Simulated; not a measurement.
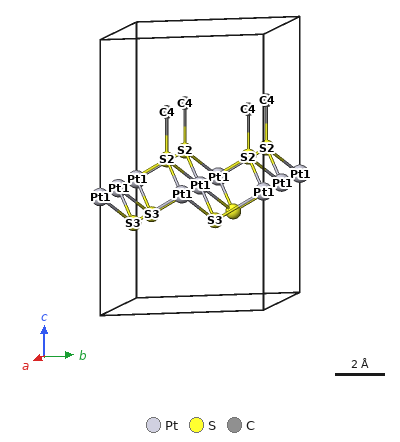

Fig. 1: The input geometry of the first run (ball-and-stick view of the 2 × 2 repeat of the cell, with the vacuum cut short, seen slightly off an axis; atoms are numbered from 1 in the order of the input). An atom can appear more than once, as a periodic image. Near neighbours in the periodic cell (some may lie outside the picture): Pt has 6 S at 2.39 Å; S has 1 C at 1.97 Å and 3 Pt at 2.39 Å; S has 3 Pt at 2.39 Å; C has 1 S at 1.97 Å.

**PtCS2: one change and its effect**

System: PtCS2 (slab, 4 atoms in the cell).
Method of the first run: DFT PBE+D3(BJ), scalar-relativistic, plane waves, PAW, PAW set soft_1, spin-polarised.

Text and figures count atoms from 1; the logs count them from 0 in places.

### Input file, the first run
```yaml
crystal:
  lattice:
    - [3.5413046828, 0.0, 0.0]
    - [-1.7706523414, 3.0668598179, 0.0]
    - [0.0, 0.0, 19.4838786624]
  atoms:
    - { symbol: Pt, position: [0.0, 0.0, 0.2690398263] }
    - { symbol: S, position: [0.3333333333, 0.6666666667, 0.3327817205] }
    - { symbol: S, position: [0.6666666667, 0.3333333333, 0.2052979322] }
    - { symbol: C, position: [0.3333333333, 0.6666666667, 0.433890952], spin: 2.0 }
basis:
  ecutwfc: 420
kpoints:
  mp_grid: { grid: [9, 9, 1] }
hamiltonian:
  xc: pbe
  pseudopotentials: { kind: paw, paw: { folder: soft_1 } }
  dispersion: d3bj
scf:
  occupations: { method: gaussian, width: 0.05 }
output:
  forces: true
  eigenvalues: true
  populations: true
magnetization:
  spin_polarized: true
efield:
  axis: 3
  dipole_correction: true
  ramp_width: 0.04
```

Command:
```bash
dft run input.yaml --threads 1 --pin off --max-ram 3072MiB --backend cpu --events-out ev --progress --plain --runs-dir out
```

Hardware: 1 thread of Intel Xeon @ 2.50GHz (Skylake/Cascade Lake), 32 GiB of memory available, shared host.

### Output, shortened to warnings, some set-up lines, iterations and results (the first run)
```
Basis set: ecut = 420 eV, 4091 PW (Γ), exchange–correlation on 48×48×270 points (8 copies of the dense FFT grid, shifted against one another)
Symmetry: 6 space group operations
k-points: 12 of 81 (time reversal used)
Initial density: superposition of atomic densities (neutral atoms: chi_scale 0, normalization atom)
[...]
SCF iter   1: F=—  HF=-14576.957676 eV  |F-HF|=—  |Δ(HF+E_count)|=         —  Δρ=2.98e-2 (↑2.60e-2 ↓2.98e-2)  dr2=1.01e1  dr2_m=1.30e-1  M=1.800 μB ∫|m|=1.850 μB  β_m=1.00  …
SCF iter   2: F=—  HF=-14578.191994 eV  |F-HF|=—  |Δ(HF+E_count)|=    1.23e0  Δρ=4.06e-2 (↑4.06e-2 ↓1.85e-2)  dr2=4.25e1  dr2_m=5.76e-1  M=0.732 μB ∫|m|=0.742 μB  β_m=0.20  …
SCF iter   3: F=—  HF=-14576.192151 eV  |F-HF|=—  |Δ(HF+E_count)|=    2.00e0  Δρ=1.56e-2 (↑1.33e-2 ↓1.56e-2)  dr2=1.48e0  dr2_m=7.20e-2  M=1.618 μB ∫|m|=1.648 μB  β_m=0.47  …
SCF iter   4: F=—  HF=-14576.008900 eV  |F-HF|=—  |Δ(HF+E_count)|=   1.83e-1  Δρ=6.71e-3 (↑6.71e-3 ↓2.58e-3)  dr2=1.15e0  dr2_m=1.71e-2  M=1.482 μB ∫|m|=1.513 μB  β_m=0.45  …
SCF iter   5: F=—  HF=-14575.951769 eV  |F-HF|=—  |Δ(HF+E_count)|=   5.71e-2  Δρ=2.63e-3 (↑2.63e-3 ↓1.84e-3)  dr2=3.05e-1  dr2_m=6.69e-4  M=1.603 μB ∫|m|=1.639 μB  β_m=0.72  …
[... 5 lines ...]
SCF iter  11: F=—  HF=-14575.929988 eV  |F-HF|=—  |Δ(HF+E_count)|=   1.54e-5  Δρ=2.12e-5 (↑1.76e-5 ↓2.12e-5)  dr2=9.30e-6  dr2_m=3.81e-7  M=1.663 μB ∫|m|=1.719 μB  β_m=0.94  …
SCF iter  12: F=—  HF=-14575.929990 eV  |F-HF|=—  |Δ(HF+E_count)|=   1.70e-6  Δρ=1.32e-5 (↑1.32e-5 ↓1.06e-5)  dr2=1.35e-6  dr2_m=5.17e-8  M=1.662 μB ∫|m|=1.718 μB  β_m=0.78  …
SCF iter  13: F=—  HF=-14575.929990 eV  |F-HF|=—  |Δ(HF+E_count)|=   1.03e-7  Δρ=4.05e-6 (↑4.05e-6 ↓3.29e-6)  dr2=1.48e-7  dr2_m=8.35e-9  M=1.662 μB ∫|m|=1.717 μB  β_m=0.85  …
SCF iter  14: F=-14575.929990 eV  HF=-14575.929990 eV  |F-HF|=1.62e-8  |Δ(HF+E_count)|=   1.49e-7  Δρ=2.05e-6 (↑2.05e-6 ↓1.72e-6)  dr2=5.07e-8  dr2_m=1.33e-9  M=1.662 μB …
SCF 1 converged in 14 iterations: F = -14575.929990 eV  dr2 = 5.07e-8
SCF converged after 14 iterations
Magnetization: 1.6615 μB (17.8308 up, 16.1692 down)
Absolute magnetization: 1.7178 μB (∫|ρ↑−ρ↓|, with the PAW one-centre terms)
Spin contamination: 0.0413 ħ² per cell (⟨S²⟩ above its minimum at these occupations)
Per-site moments (μB) at R_I (Å): [(0.1273507957097966, 0.9867887144809044), (-0.008527116687456891, 0.812624999255236), (0.11692841288926796, 0.9867887144809044), (0.7553009792502082, 0.812624999255236)]
Free energy (F): -14575.929990 eV
Harris-Foulkes:  -14575.929990 eV  (|F-HF|=1.62e-8)
Internal energy: -14575.926450 eV  (E = F + TS)
E sigma→0 (E₀):  -14575.928220 eV
Entropy (-TS):   -0.003541 eV (-0.885 meV/atom)
Fermi energy:    -0.726423 eV
Dipole field:    D = -0.070491 V/Å  (p = -0.082434 e·Å, saw-weighted, corrected)
Work function:   Φ+ = 6.3985 eV   Φ− = 5.0251 eV
Levels:          The Fermi level and band energies are counted from a zero that moves with the ramp; work functions are not
--- Per-component energies (eV) ---
  E_band       = -706.981553
  E_kinetic    = 879.153049
  E_local      = -21034.373522  (includes V_loc(G=0)·N_el)
  E_nonlocal   = 298.959840
  E_hartree    = 9990.963005
  E_xc         = -452.390320
  E_vxc        = -488.283232  (∫ρ·V_xc dr)
  E_paw        = -10799.234860  (= ΣΔE_a)
  E_vpaw       = -342.920126  (= ΣTr[D̂ρ^β])
  E_aug_tail   = 0.001116  (compensation charges beyond the density's cutoff)
  E_efield     = 0.002905  (sawtooth field / dipole correction)
  E_vefield    = -1.449280  (∫n·V_field dr)
  E_ewald      = 6542.038589
  E_disp       = -1.046253  (pairwise vdW)
  E_smearing   = -0.003541  (= −TS)
  E_closure    = -0.000000  (closes the sum)
  Σ components = -14575.929990   (vs F -14575.929990, Δ=0.00e0)
--- Forces (eV/Å), atoms counted from 1 ---
  atom   1  Pt    -0.00000000     0.00000000     0.34742492
  atom   2  S     -0.00000000     0.00000000     2.71399267
  atom   3  S      0.00000000     0.00000000    -0.33541017
  atom   4  C      0.00000000     0.00000000    -2.72598199
  max |Σ_I F_I| component: 2.54e-5 eV/Å
--- Löwdin populations: 4 sites ---
  site symbol       q [e]    m [muB]
     0     Pt     17.3942     0.1335
     1      S      5.8697    -0.0541
     2      S      6.2452     0.2038
     3      C      4.2003     1.3410
  spilling = 0.008549 (of n_electrons = 34.000000)
```

The second run used a changed input.

### The two runs side by side

```csv
quantity,the first run,the second run
outcome,converged,converged
free energy per atom (eV),−3643.9825,−3643.8981
"energy per atom, smearing taken to zero (eV)",−3643.9821,−3643.8979
gap on the mesh (eV),0.00,0.00
net moment of the cell (μB),1.66,1.77
absolute moment of the cell (μB),1.72,1.82
work function (eV),6.40,6.10
largest force (eV/Å),2.726,2.489
SCF iterations,14,12
irreducible k-points,12,25
plane waves at Γ,4091,4091
wall time (shared host),19 s,31 s
```

What was changed in the input?

The change (lines with − go, lines with + come):
```diff
-    - { symbol: C, position: [0.3333333333, 0.6666666667, 0.433890952], spin: 2.0 }
+    - { symbol: C, position: [1.2222222222, -0.2222222222, 0.433890952], spin: 2.0 }
```

With the same functional and potentials, the second run lies 84.4 meV per atom higher. The net moment of the cell goes from 1.66 to 1.77 μB. The largest force goes from 2.726 to 2.489 eV/Å. The work function goes from 6.40 to 6.10 eV. The SCF takes 12 iterations against 14. The irreducible k-points go from 12 to 25. On the same kind of shared host the second run took about 1.7 times as long.

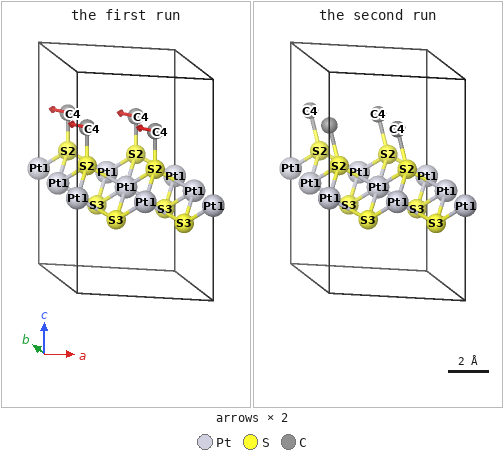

Fig. 2: The two input geometries at one scale (ball-and-stick view of the 2 × 2 repeat of the cell, with the vacuum cut short, seen slightly off an axis). The red arrows on the first give the shifts of the atoms relative to the cell, magnified 2 times. C4 moves most: 0.68 Å. Pt and S stay in place. The cell doesn't change. Among the contacts that change: S2–C4 1.970 → 2.085 Å.

### Output, shortened to warnings, some set-up lines, iterations and results (the second run)
```
Basis set: ecut = 420 eV, 4091 PW (Γ), exchange–correlation on 48×48×270 points (8 copies of the dense FFT grid, shifted against one another)
Symmetry: 2 space group operations
k-points: 25 of 81 (time reversal used)
Initial density: superposition of atomic densities (neutral atoms: chi_scale 0, normalization atom)
[...]
SCF iter   1: F=—  HF=-14576.699537 eV  |F-HF|=—  |Δ(HF+E_count)|=         —  Δρ=2.88e-2 (↑2.81e-2 ↓2.88e-2)  dr2=1.04e1  dr2_m=1.32e-1  M=1.959 μB ∫|m|=2.020 μB  β_m=1.00  …
SCF iter   2: F=—  HF=-14575.776350 eV  |F-HF|=—  |Δ(HF+E_count)|=   9.23e-1  Δρ=1.40e-2 (↑1.24e-2 ↓1.40e-2)  dr2=2.25e0  dr2_m=1.55e-2  M=1.917 μB ∫|m|=1.967 μB  β_m=0.38  …
SCF iter   3: F=—  HF=-14575.600187 eV  |F-HF|=—  |Δ(HF+E_count)|=   1.76e-1  Δρ=6.82e-3 (↑5.69e-3 ↓6.82e-3)  dr2=4.08e-1  dr2_m=2.62e-2  M=1.835 μB ∫|m|=1.894 μB  β_m=0.58  …
SCF iter   4: F=—  HF=-14575.580635 eV  |F-HF|=—  |Δ(HF+E_count)|=   1.96e-2  Δρ=1.92e-3 (↑1.92e-3 ↓1.89e-3)  dr2=1.86e-2  dr2_m=5.39e-3  M=1.801 μB ∫|m|=1.848 μB  β_m=0.63  …
SCF iter   5: F=—  HF=-14575.589959 eV  |F-HF|=—  |Δ(HF+E_count)|=         —  Δρ=9.17e-4 (↑9.17e-4 ↓7.13e-4)  dr2=2.35e-3  dr2_m=9.76e-4  M=1.786 μB ∫|m|=1.828 μB  β_m=0.63  …
SCF iter   6: F=—  HF=-14575.591999 eV  |F-HF|=—  |Δ(HF+E_count)|=   2.04e-3  Δρ=4.02e-4 (↑4.02e-4 ↓2.79e-4)  dr2=1.89e-4  dr2_m=1.86e-4  M=1.780 μB ∫|m|=1.822 μB  β_m=0.71  …
SCF iter   7: F=—  HF=-14575.592339 eV  |F-HF|=—  |Δ(HF+E_count)|=   3.39e-4  Δρ=1.81e-4 (↑1.81e-4 ↓1.30e-4)  dr2=1.10e-4  dr2_m=3.71e-5  M=1.776 μB ∫|m|=1.818 μB  β_m=0.73  …
SCF iter   8: F=—  HF=-14575.592379 eV  |F-HF|=—  |Δ(HF+E_count)|=   4.08e-5  Δρ=5.33e-5 (↑5.33e-5 ↓3.38e-5)  dr2=1.27e-5  dr2_m=2.43e-6  M=1.773 μB ∫|m|=1.815 μB  β_m=0.80  …
SCF iter   9: F=—  HF=-14575.592385 eV  |F-HF|=—  |Δ(HF+E_count)|=   5.94e-6  Δρ=1.87e-5 (↑1.87e-5 ↓1.24e-5)  dr2=3.86e-6  dr2_m=3.00e-7  M=1.773 μB ∫|m|=1.816 μB  β_m=0.79  …
SCF iter  10: F=—  HF=-14575.592386 eV  |F-HF|=—  |Δ(HF+E_count)|=   1.66e-7  Δρ=7.91e-6 (↑7.91e-6 ↓5.20e-6)  dr2=6.10e-7  dr2_m=5.79e-8  M=1.773 μB ∫|m|=1.815 μB  β_m=0.84  …
SCF iter  11: F=—  HF=-14575.592386 eV  |F-HF|=—  |Δ(HF+E_count)|=   1.24e-7  Δρ=2.73e-6 (↑2.73e-6 ↓2.37e-6)  dr2=6.79e-8  dr2_m=4.62e-9  M=1.773 μB ∫|m|=1.815 μB  β_m=0.74  …
SCF iter  12: F=-14575.592386 eV  HF=-14575.592386 eV  |F-HF|=8.45e-9  |Δ(HF+E_count)|=   4.27e-9  Δρ=7.09e-7 (↑7.09e-7 ↓5.88e-7)  dr2=2.58e-9  dr2_m=5.97e-10  M=1.773 μB …
SCF 1 converged in 12 iterations: F = -14575.592386 eV  dr2 = 2.58e-9
SCF converged after 12 iterations
Magnetization: 1.7727 μB (17.8864 up, 16.1136 down)
Absolute magnetization: 1.8158 μB (∫|ρ↑−ρ↓|, with the PAW one-centre terms)
Spin contamination: 0.0363 ħ² per cell (⟨S²⟩ above its minimum at these occupations)
Per-site moments (μB) at R_I (Å): [(0.11765486597949418, 0.9867887144056255), (-0.005751017588912472, 0.8598795269934841), (0.10405183121686314, 0.9867887144056255), (0.8999922204108266, 0.8598795269934841)]
Free energy (F): -14575.592386 eV
Harris-Foulkes:  -14575.592386 eV  (|F-HF|=8.45e-9)
Internal energy: -14575.590560 eV  (E = F + TS)
E sigma→0 (E₀):  -14575.591473 eV
Entropy (-TS):   -0.001825 eV (-0.456 meV/atom)
Fermi energy:    -0.561184 eV
Dipole field:    D = -0.060379 V/Å  (p = -0.070608 e·Å, saw-weighted, corrected)
Work function:   Φ+ = 6.0974 eV   Φ− = 4.9210 eV
Levels:          The Fermi level and band energies are counted from a zero that moves with the ramp; work functions are not
--- Per-component energies (eV) ---
  E_band       = -703.120654
  E_kinetic    = 877.985765
  E_local      = -21028.273797  (includes V_loc(G=0)·N_el)
  E_nonlocal   = 299.065716
  E_hartree    = 9989.977028
  E_xc         = -452.015586
  E_vxc        = -487.781532  (∫ρ·V_xc dr)
  E_paw        = -10799.158455  (= ΣΔE_a)
  E_vpaw       = -342.833357  (= ΣTr[D̂ρ^β])
  E_aug_tail   = 0.001119  (compensation charges beyond the density's cutoff)
  E_efield     = 0.002132  (sawtooth field / dipole correction)
  E_vefield    = -1.242085  (∫n·V_field dr)
  E_ewald      = 6537.873218
  E_disp       = -1.047699  (pairwise vdW)
  E_smearing   = -0.001825  (= −TS)
  E_closure    = 0.000000  (closes the sum)
  Σ components = -14575.592386   (vs F -14575.592386, Δ=0.00e0)
--- Forces (eV/Å), atoms counted from 1 ---
  atom   1  Pt     0.18743892    -0.10821791     0.36793742
  atom   2  S     -0.92921715     0.53648377     2.24254823
  atom   3  S     -0.03632319     0.02097120    -0.28935667
  atom   4  C      0.77809821    -0.44923521    -2.32113114
  max |Σ_I F_I| component: 3.21e-6 eV/Å
--- Löwdin populations: 4 sites ---
  site symbol       q [e]    m [muB]
     0     Pt     17.3740     0.1202
     1      S      5.9227    -0.0433
     2      S      6.2398     0.1801
     3      C      4.1886     1.4848
  spilling = 0.008084 (of n_electrons = 34.000000)
```

For both runs: Warnings: the state was not tested for a lower one. Spin–orbit coupling is left out, which matters for Pt.
